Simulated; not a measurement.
**Single-point calculation, with input and output: GaCl**

The run: single-point calculation of GaCl, multiplicity 3. Method and program: HF/STO-3G, UHF.

The geometry is that of the parent species in another charge or spin state. The geometry comes from this level: PBE0-D4/def2-TZVP.

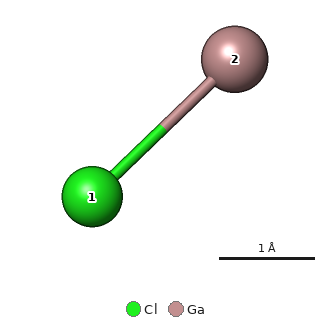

The structure (ball-and-stick view, seen at an oblique angle; atoms are numbered from 1 in the order of the input). Sticks mark near contacts. Bond lengths as drawn: Cl–Ga 2.22 Å.

**Summary**

- outcome: converged
- total energy: −2355.603274 hartree
- basis functions: 27
- ⟨S²⟩: 2.004
- SCF solution under orbital rotations: stable
- HOMO (either spin): −6.92 eV
- LUMO (either spin): 1.61 eV
- hardware: 1 thread of Arm Neoverse V2, 24 GiB of memory available, shared host
- wall time: 0.7 s
- peak memory: 0.081 GiB

**The input**
```yaml
crystal:
  periodic: [false, false, false]
  atoms:
    - {symbol: Cl, position_ang: [-0.000000, 0.000000, -0.023560]}
    - {symbol: Ga, position_ang: [0.000000, -0.000000, 2.192160]}
basis:
  gaussian:
    orbitals: STO-3G
accuracy: high
magnetization:
  spin_polarized: true
  initial_magnetization: 2
hamiltonian:
  xc: hf
output:
  orbitals: {seedname: orbitals}
```

Launched with:
```bash
dft run job.yaml --threads 1 --pin off --max-ram 3480MiB --events-out events.jsonl --progress --plain --runs-dir runs
```

**Log**
```
Functional definition: HF
  name "HF"
  exchange = exact_x
  correlation = 0
370 factors; integrals over basis functions are off by at most 8.0e-9 eV
mean field evaluation 1: about -64096.7803 eV, gradient 1.5e1 eV
mean field evaluation 2: about -64096.8162 eV, gradient 1.5e1 eV
mean field evaluation 4: about -64098.9768 eV, gradient 1.9e0 eV
mean field evaluation 8: about -64099.0916 eV, gradient 3.3e-1 eV
mean field evaluation 16: about -64099.2305 eV, gradient 1.1e-4 eV
mean field evaluation 32: about -64099.2134 eV, gradient 2.3e-1 eV
mean field evaluation 64: about -64099.1240 eV, gradient 3.1e-1 eV
mean field evaluation 96: about -64099.1985 eV, gradient 2.6e-2 eV
mean field evaluation 128: about -64099.1967 eV, gradient 6.1e-6 eV
mean field evaluation 160: about -64082.4424 eV, gradient 1.2e1 eV
mean field -64099.23053040 eV, -2355.6032739732 hartree, gradient 3.9e-8 eV, S^2 2.003960; 4 other end points of the search recorded, 0 dependent functions left out
reference -64099.23053040 eV, -2355.6032739732 hartree; 25, 23 occupied and 2, 4 virtual orbitals, 370 factors
Total energy: -64099.23053040 eV, -2355.6032739732 hartree
```
